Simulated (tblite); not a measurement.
**C4H6FO2Si: geometry relaxation (part 2 of 2)**

Continued. System: C4H6FO2Si, multiplicity 2. Method: GFN2-xTB geometry optimisation, gas phase (tblite 0.8.0). It belongs to a series of runs on one base structure; here: H removed from acyl C.

Geometry of the input (Å):
```
O  3.5835  1.1050  0.9998
C  2.8007  0.6370  0.2376
C  1.8627  0.0505  -0.7032
C  0.9465  -0.9040  -0.0152
F  1.4739  -2.0896  0.4153
C  -0.3652  -0.7203  0.2104
O  -1.0217  0.4203  -0.1745
Si -2.6362  0.6174  0.1708
H  1.2961  0.8518  -1.1971
H  2.3900  -0.4811  -1.4912
H  -0.9518  -1.4783  0.7165
H  -3.4174  -0.4841  -0.4745
H  -2.8610  0.5549  1.6439
H  -3.1009  1.9200  -0.3606
```

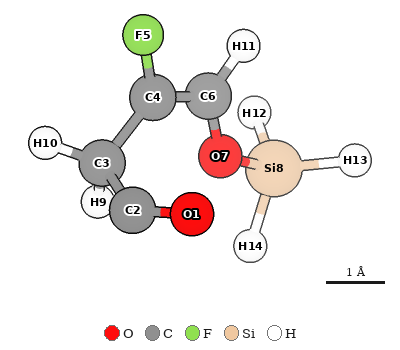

**Figure 1.** The geometry at step 80 of the log (ball-and-stick view, seen at a tilt; atoms are numbered from 1 in the order of the input).

**Trajectory as extended XYZ, continued**
```
14
Properties=species:S:1:pos:R:3:forces:R:3 step=44 energy=-711.82179
O     3.0746    0.7412    1.2038   -0.0090   0.0270   0.0150
C     2.7543    0.8346    0.0686   -0.0350  -0.0210  -0.0240
C     1.8025    0.0907   -0.8167    0.0100   0.0250  -0.0010
C     0.9720   -0.8869   -0.0554    0.0240   0.0150   0.0100
F     1.6423   -1.9910    0.3551   -0.0030  -0.0250   0.0040
C    -0.2943   -0.7415    0.3378   -0.0090  -0.0040  -0.0270
O    -1.0376    0.3124   -0.0375   -0.0050   0.0340  -0.0340
Si   -2.6314    0.6146    0.1806   -0.0270   0.0010   0.0280
H     1.1578    0.8154   -1.3144   -0.0160   0.0080  -0.0010
H     2.4183   -0.4088   -1.5696   -0.0110  -0.0250   0.0140
H    -0.7674   -1.4974    0.9491    0.0150  -0.0470   0.0000
H    -3.4544   -0.4134   -0.4614    0.0430   0.0000  -0.0210
H    -2.9388    0.6190    1.6100   -0.0120   0.0330   0.0200
H    -2.6985    1.9108   -0.4722    0.0340  -0.0210   0.0160
14
Properties=species:S:1:pos:R:3:forces:R:3 step=51 energy=-711.82600
O     3.0153    0.7870    1.2109   -0.0120   0.0230   0.0240
C     2.7094    0.8587    0.0702   -0.0150  -0.0120  -0.0310
C     1.7832    0.0870   -0.8183    0.0440   0.0250   0.0070
C     0.9730   -0.9072   -0.0584    0.0160   0.0010  -0.0330
F     1.6438   -2.0237    0.3149    0.0050   0.0020   0.0060
C    -0.2888   -0.7623    0.3467    0.0260  -0.0150   0.0080
O    -1.0155    0.3113   -0.0029   -0.0010  -0.0180   0.0130
Si   -2.6080    0.6264    0.1956   -0.0050   0.0000  -0.0220
H     1.1229    0.7968   -1.3194    0.0120  -0.0250   0.0030
H     2.4148   -0.4033   -1.5637   -0.0130  -0.0050  -0.0040
H    -0.7594   -1.5280    0.9474   -0.0340  -0.0160  -0.0030
H    -3.4122   -0.3966   -0.4744   -0.0100  -0.0260   0.0150
H    -2.9434    0.6482    1.6196   -0.0070   0.0250  -0.0240
H    -2.6356    1.9054   -0.4904   -0.0060   0.0400   0.0410
14
Properties=species:S:1:pos:R:3:forces:R:3 step=58 energy=-711.82926
O     2.9552    0.8444    1.2207   -0.0380   0.0100  -0.0330
C     2.6795    0.8759    0.0697    0.0190  -0.0090   0.0070
C     1.7772    0.0799   -0.8193    0.0000  -0.0130   0.0020
C     0.9779   -0.9286   -0.0641   -0.0140  -0.0010  -0.0030
F     1.6530   -2.0504    0.2848   -0.0050   0.0130  -0.0050
C    -0.2810   -0.7870    0.3535    0.0020  -0.0020  -0.0080
O    -0.9983    0.3013    0.0286    0.0080  -0.0140  -0.0080
Si   -2.5902    0.6353    0.1959    0.0220   0.0050   0.0010
H     1.1047    0.7754   -1.3250    0.0150  -0.0060   0.0140
H     2.4127   -0.4028   -1.5662    0.0140   0.0050   0.0190
H    -0.7629   -1.5613    0.9356    0.0180   0.0070  -0.0040
H    -3.3821   -0.3978   -0.4741   -0.0190   0.0150   0.0070
H    -2.9540    0.6906    1.6104   -0.0120  -0.0140   0.0160
H    -2.5923    1.9245   -0.4725   -0.0090   0.0030  -0.0060
14
Properties=species:S:1:pos:R:3:forces:R:3 step=65 energy=-711.83070
O     2.8833    0.8909    1.2282   -0.0010   0.0240   0.0310
C     2.6603    0.8818    0.0659    0.0190   0.0220   0.0310
C     1.7768    0.0713   -0.8244   -0.0160  -0.0330  -0.0140
C     0.9839   -0.9440   -0.0726   -0.0270  -0.0150   0.0110
F     1.6602   -2.0690    0.2608    0.0090  -0.0020   0.0010
C    -0.2716   -0.8045    0.3556   -0.0210   0.0140   0.0060
O    -0.9860    0.2898    0.0437   -0.0080  -0.0060   0.0090
Si   -2.5734    0.6458    0.2035    0.0000  -0.0110  -0.0070
H     1.0975    0.7599   -1.3288    0.0120   0.0100  -0.0260
H     2.4226   -0.4041   -1.5649    0.0090  -0.0170  -0.0340
H    -0.7504   -1.5822    0.9369    0.0130   0.0240  -0.0190
H    -3.3763   -0.3766   -0.4675   -0.0220  -0.0050  -0.0170
H    -2.9660    0.7072    1.6096    0.0250  -0.0090   0.0330
H    -2.5615    1.9333   -0.4680    0.0070   0.0060  -0.0040
14
Properties=species:S:1:pos:R:3:forces:R:3 step=73 energy=-711.83382
O     2.7946    0.9701    1.2419   -0.0300  -0.0150  -0.1130
C     2.6629    0.8736    0.0683    0.0230   0.0290   0.1240
C     1.7960    0.0525   -0.8299   -0.0090   0.0050  -0.0270
C     0.9870   -0.9536   -0.0831   -0.0110   0.0100   0.0070
F     1.6574   -2.0835    0.2509   -0.0170   0.0100   0.0060
C    -0.2680   -0.8096    0.3464   -0.0140  -0.0100  -0.0090
O    -0.9904    0.2798    0.0386    0.0140  -0.0130  -0.0020
Si   -2.5737    0.6490    0.2165    0.0240  -0.0060  -0.0120
H     1.1317    0.7473   -1.3458   -0.0270   0.0220  -0.0060
H     2.4398   -0.4275   -1.5692    0.0310  -0.0320   0.0090
H    -0.7399   -1.5918    0.9261   -0.0190   0.0080   0.0030
H    -3.4056   -0.3463   -0.4634    0.0140  -0.0020   0.0090
H    -2.9482    0.6992    1.6294    0.0260  -0.0100  -0.0030
H    -2.5445    1.9401   -0.4490   -0.0060   0.0050   0.0140
14
Properties=species:S:1:pos:R:3:forces:R:3 step=80 energy=-711.83647
O     2.6648    1.0682    1.2413   -0.0110  -0.0200  -0.0190
C     2.6370    0.8828    0.0725   -0.0270   0.0030   0.0160
C     1.8038    0.0340   -0.8367    0.0050  -0.0040   0.0190
C     0.9877   -0.9714   -0.0956    0.0320   0.0000   0.0190
F     1.6546   -2.1055    0.2300    0.0060  -0.0190   0.0020
C    -0.2665   -0.8295    0.3352    0.0110   0.0180  -0.0010
O    -0.9754    0.2700    0.0399   -0.0230   0.0230  -0.0340
Si   -2.5510    0.6591    0.2281   -0.0280   0.0080   0.0260
H     1.1468    0.7253   -1.3690    0.0020  -0.0280  -0.0210
H     2.4666   -0.4593   -1.5506    0.0050   0.0220  -0.0070
H    -0.7441   -1.6128    0.9082   -0.0120   0.0050  -0.0010
H    -3.4045   -0.3181   -0.4531    0.0280   0.0120   0.0070
H    -2.9112    0.6966    1.6460    0.0180  -0.0080  -0.0160
H    -2.5092    1.9601   -0.4184   -0.0060  -0.0110   0.0100
14
Properties=species:S:1:pos:R:3:forces:R:3 step=87 energy=-711.84007
O     2.4689    1.1703    1.2359    0.0110  -0.0270  -0.0490
C     2.5748    0.8992    0.0881   -0.0190   0.0230   0.0440
C     1.8164    0.0064   -0.8452    0.0090  -0.0010   0.0110
C     0.9924   -0.9956   -0.1109    0.0090  -0.0080  -0.0050
F     1.6549   -2.1325    0.2142   -0.0140  -0.0110   0.0280
C    -0.2621   -0.8411    0.3146    0.0020   0.0110  -0.0170
O    -0.9580    0.2627    0.0020    0.0020   0.0210   0.0010
Si   -2.5199    0.6754    0.2480   -0.0050  -0.0050   0.0130
H     1.1740    0.6759   -1.4218   -0.0140  -0.0370  -0.0160
H     2.5170   -0.4925   -1.5162    0.0340   0.0300  -0.0080
H    -0.7523   -1.6124    0.8938    0.0030   0.0040  -0.0190
H    -3.3980   -0.2766   -0.4351   -0.0080   0.0010  -0.0010
H    -2.8273    0.6691    1.6772   -0.0100   0.0120   0.0060
H    -2.4816    1.9913   -0.3669    0.0000  -0.0120   0.0120
14
Properties=species:S:1:pos:R:3:forces:R:3 step=94 energy=-711.84250
O     2.3845    1.1965    1.2336    0.0210  -0.0150  -0.0420
C     2.5298    0.9199    0.0915   -0.0280   0.0250   0.0380
C     1.8228   -0.0063   -0.8498    0.0000   0.0020  -0.0050
C     0.9980   -1.0104   -0.1195   -0.0050   0.0030  -0.0020
F     1.6494   -2.1484    0.2230    0.0030   0.0050  -0.0110
C    -0.2579   -0.8431    0.2980    0.0090   0.0020   0.0130
O    -0.9433    0.2687   -0.0103   -0.0110  -0.0090  -0.0050
Si   -2.5023    0.6810    0.2607   -0.0050   0.0110   0.0070
H     1.1733    0.6314   -1.4540    0.0110   0.0080  -0.0090
H     2.5561   -0.4872   -1.4986    0.0120  -0.0200   0.0210
H    -0.7571   -1.6096    0.8749    0.0000  -0.0120  -0.0060
H    -3.3883   -0.2616   -0.4251   -0.0090  -0.0040   0.0060
H    -2.7973    0.6659    1.6928   -0.0010  -0.0020  -0.0030
H    -2.4684    2.0026   -0.3394    0.0020   0.0080  -0.0020
14
Properties=species:S:1:pos:R:3:forces:R:3 step=102 energy=-711.84439
O     2.1808    1.2720    1.2172    0.0260  -0.0180  -0.1120
C     2.4052    0.9859    0.0895    0.0040   0.0000   0.1050
C     1.8372   -0.0277   -0.8561    0.0010   0.0260  -0.0120
C     1.0018   -1.0354   -0.1421   -0.0020  -0.0030  -0.0030
F     1.6454   -2.1787    0.1994    0.0120   0.0120  -0.0090
C    -0.2544   -0.8624    0.2724    0.0050  -0.0170  -0.0240
O    -0.9300    0.2553   -0.0325    0.0020   0.0120   0.0050
Si   -2.4687    0.7040    0.2901   -0.0060  -0.0170   0.0100
H     1.2231    0.5454   -1.5560    0.0150  -0.0280  -0.0020
H     2.6525   -0.5067   -1.4026   -0.0280   0.0210   0.0370
H    -0.7615   -1.6326    0.8372   -0.0060  -0.0050   0.0060
H    -3.3904   -0.2128   -0.3856   -0.0130   0.0210  -0.0010
H    -2.7248    0.6550    1.7295   -0.0030   0.0200  -0.0080
H    -2.4170    2.0383   -0.2825   -0.0070  -0.0250   0.0070
14
Properties=species:S:1:pos:R:3:forces:R:3 step=109 energy=-711.84562
O     2.2405    1.2647    1.2199    0.0010  -0.0040  -0.0090
C     2.4384    0.9788    0.0885   -0.0030   0.0020   0.0070
C     1.8422   -0.0218   -0.8525   -0.0010   0.0010  -0.0030
C     0.9988   -1.0240   -0.1395    0.0070  -0.0020  -0.0040
F     1.6437   -2.1667    0.2031    0.0020   0.0010   0.0000
C    -0.2609   -0.8599    0.2678   -0.0020  -0.0020  -0.0010
O    -0.9453    0.2538   -0.0326    0.0050   0.0000  -0.0020
Si   -2.4859    0.6968    0.2896   -0.0020  -0.0040   0.0000
H     1.2357    0.5555   -1.5541    0.0010   0.0000   0.0050
H     2.6489   -0.5131   -1.3993   -0.0040   0.0020   0.0050
H    -0.7628   -1.6356    0.8304   -0.0030  -0.0010  -0.0010
H    -3.4121   -0.2159   -0.3846   -0.0020   0.0040   0.0000
H    -2.7451    0.6581    1.7281    0.0040   0.0070   0.0020
H    -2.4369    2.0286   -0.2869   -0.0040  -0.0030  -0.0010
```

**Summary**

- outcome: converged
- total energy: −711.8456 eV
- hardware: 1 CPU thread, shared host
- wall time: 0.57 s
- peak memory: 0.18 GiB

Hardware: one thread of Arm Neoverse V2. The machine was shared with other jobs.
